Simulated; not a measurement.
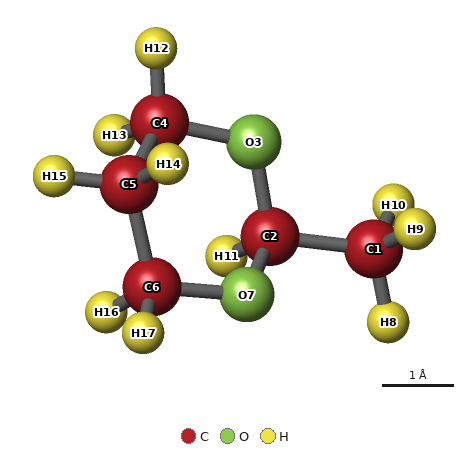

Figure 1. The structure (ball-and-stick view, seen at a tilt; atoms are numbered from 1 in the order of the input). Bond lengths as drawn: C–C 1.51 to 1.52 Å, C–H 1.08 to 1.09 Å and C–O 1.39 to 1.40 Å.

Frequency calculation, with input and output: C5H10O2

C5H10O2, SMILES CC1OCCCO1, computed with HF/6-31G*, RHF.

The geometry was optimised with HF/6-31G*. Figures and captions count atoms from 1; the log counts them from 0 in places.

Input
```yaml
crystal:
  periodic: [false, false, false]
  atoms:
    - {symbol: C, position_ang: [2.392594, 0.295694, -0.186042]}
    - {symbol: C, position_ang: [0.967829, -0.198561, -0.179265]}
    - {symbol: O, position_ang: [0.221883, 0.587784, -1.050206]}
    - {symbol: C, position_ang: [-1.135798, 0.235309, -1.097582]}
    - {symbol: C, position_ang: [-1.738208, 0.291768, 0.300758]}
    - {symbol: C, position_ang: [-0.859870, -0.528073, 1.237680]}
    - {symbol: O, position_ang: [0.478293, -0.121599, 1.119866]}
    - {symbol: H, position_ang: [2.997666, -0.306278, 0.481181]}
    - {symbol: H, position_ang: [2.416410, 1.325631, 0.147823]}
    - {symbol: H, position_ang: [2.800426, 0.239409, -1.188128]}
    - {symbol: H, position_ang: [0.910693, -1.237644, -0.512183]}
    - {symbol: H, position_ang: [-1.615031, 0.930490, -1.772873]}
    - {symbol: H, position_ang: [-1.240955, -0.766749, -1.514404]}
    - {symbol: H, position_ang: [-1.759128, 1.322093, 0.640036]}
    - {symbol: H, position_ang: [-2.756341, -0.087467, 0.297088]}
    - {symbol: H, position_ang: [-0.943589, -1.589443, 1.002298]}
    - {symbol: H, position_ang: [-1.136873, -0.392384, 2.273932]}
basis:
  gaussian: {orbitals: "6-31G*"}
phonons: {temperatures: {t_min: 298.15, t_max: 298.15, t_step: 1}}
hamiltonian: {xc: hf}
```

Run on 4 threads of Arm Neoverse V2, 24 GiB of memory available, shared host.

Launch command:
```bash
dft run job.yaml --threads 4 --pin off --max-ram 12180MiB --events-out events.jsonl --progress --plain --runs-dir runs
```

Log
```
Functional definition: HF
  name "HF"
  exchange = exact_x
  correlation = 0
1446 factors; integrals over basis functions are off by at most 4.0e-4 eV
mean field evaluation 1: about -9380.6865 eV, gradient 4.0e1 eV
mean field evaluation 2: about -9380.8232 eV, gradient 4.0e1 eV
mean field evaluation 4: about -9384.5605 eV, gradient 5.0e0 eV
mean field evaluation 8: about -9384.6203 eV, gradient 1.1e-4 eV
mean field -9384.62025124 eV, -344.8784331089 hartree, gradient 1.3e-5 eV, S^2 0.000000; 0 other end points of the search recorded, 0 dependent functions left out
the calculation of the forces begins
reference -9384.62025124 eV, -344.8784331089 hartree; 28, 28 occupied and 97, 97 virtual orbitals, 1446 factors
these checks for a lower state are left out or cut short: stability, starts, cluster_reference, orbital_swaps, neighbouring_geometries, increment
1446 factors; integrals over basis functions are off by at most 4.0e-4 eV
mean field evaluation 16: about -9384.6200 eV, gradient 1.9e-4 eV
mean field -9384.62004994 eV, -344.8784257115 hartree, gradient 3.1e-6 eV, S^2 0.000000; 0 other end points of the search recorded, 0 dependent functions left out
[... from here on the field's lines of each further geometry are left out, up to the last ...]
the calculation of the forces begins
reference -9384.62019099 eV, -344.8784308949 hartree; 28, 28 occupied and 97, 97 virtual orbitals, 1446 factors
these checks for a lower state are left out or cut short: stability, starts, cluster_reference, orbital_swaps, neighbouring_geometries, increment
1446 factors; integrals over basis functions are off by at most 4.0e-4 eV
mean field -9384.62019147 eV, -344.8784309126 hartree, gradient 2.3e-6 eV, S^2 0.000000; 0 other end points of the search recorded, 0 dependent functions left out
the calculation of the forces begins
reference -9384.62019147 eV, -344.8784309126 hartree; 28, 28 occupied and 97, 97 virtual orbitals, 1446 factors
Total energy: -9384.62025124 eV, -344.8784331089 hartree
Atom 0 at     2.392594     0.295694    -0.186042 Å, force    -0.000109    -0.000128    -0.000029 eV/Å
Atom 1 at     0.967829    -0.198561    -0.179265 Å, force     0.000393     0.000094    -0.000016 eV/Å
Atom 2 at     0.221883     0.587784    -1.050206 Å, force    -0.000154    -0.000095     0.000021 eV/Å
Atom 3 at    -1.135798     0.235309    -1.097582 Å, force    -0.000081     0.000132    -0.000060 eV/Å
Atom 4 at    -1.738208     0.291768     0.300758 Å, force     0.000116    -0.000188    -0.000075 eV/Å
Atom 5 at    -0.859870    -0.528073     1.237680 Å, force    -0.000057     0.000067     0.000141 eV/Å
Atom 6 at     0.478293    -0.121599     1.119866 Å, force    -0.000161    -0.000075    -0.000039 eV/Å
Atom 7 at     2.997666    -0.306278     0.481181 Å, force    -0.000028     0.000021     0.000012 eV/Å
Atom 8 at     2.416410     1.325631     0.147823 Å, force    -0.000033     0.000047     0.000019 eV/Å
Atom 9 at     2.800426     0.239409    -1.188128 Å, force    -0.000028     0.000022     0.000009 eV/Å
Atom 10 at     0.910693    -1.237644    -0.512183 Å, force    -0.000021    -0.000052    -0.000015 eV/Å
Atom 11 at    -1.615031     0.930490    -1.772873 Å, force     0.000004    -0.000010     0.000058 eV/Å
Atom 12 at    -1.240955    -0.766749    -1.514404 Å, force     0.000076     0.000035    -0.000017 eV/Å
Atom 13 at    -1.759128     1.322093     0.640036 Å, force     0.000097     0.000068     0.000011 eV/Å
Atom 14 at    -2.756341    -0.087467     0.297088 Å, force    -0.000083     0.000011     0.000013 eV/Å
Atom 15 at    -0.943589    -1.589443     1.002298 Å, force     0.000080     0.000024     0.000017 eV/Å
Atom 16 at    -1.136873    -0.392384     2.273932 Å, force    -0.000009     0.000026    -0.000052 eV/Å
Dipole moment:    -0.334711    -0.253514    -0.043324 e Å
Vibrations: 172.66 237.39 282.38 340.99 363.01 496.88 517.53 601.82 699.97 902.33 954.11 978.37 987.23 1033.31 1084.00 1178.11 1215.82 1239.31 1257.48 1310.60 1320.72 1358.74 1406.07 1436.14 1510.37 1527.46 1538.82 1564.31 1568.56 1603.06 1621.52 1629.05 1634.27 1660.10 1671.05 3137.88 3166.25 3176.05 3217.82 3227.16 3263.68 3290.76 3294.08 3300.09 3306.57 cm⁻¹, zero-point energy 4.419036 eV
```

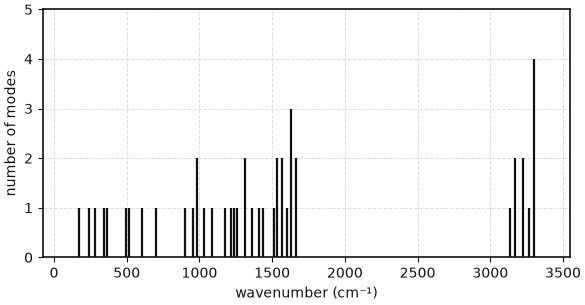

Figure 2. Harmonic vibrational wavenumbers from the force constants; neighbouring modes closer than 14 cm⁻¹ are counted in one stick. 45 modes from 173 to 3307 cm⁻¹, none imaginary.

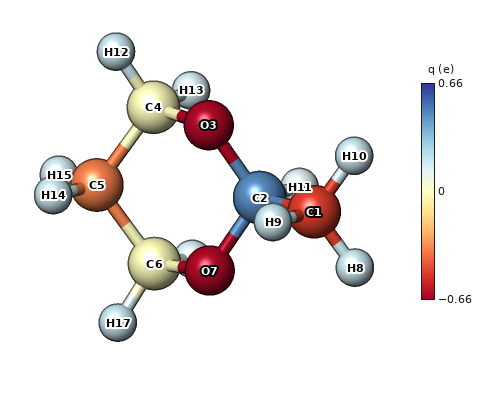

Figure 3. Mulliken charges, as the colour of each atom (ball-and-stick view, seen at a tilt; atoms are numbered from 1 in the order of the input). By element: C −0.49 to +0.47, O −0.63 and H +0.13 to +0.18 e.

Results in brief

- outcome: converged
- total energy: −344.878433 hartree
- basis functions: 125
- largest force: 0.000 eV/Å
- zero-point energy: 0.162397 hartree
- dipole moment: 2.03 D
- wavenumbers, lowest and highest: 173 and 3307 cm⁻¹
- wall time: 58 s (CPU time 3.7 min)
- peak memory: 0.31 GiB
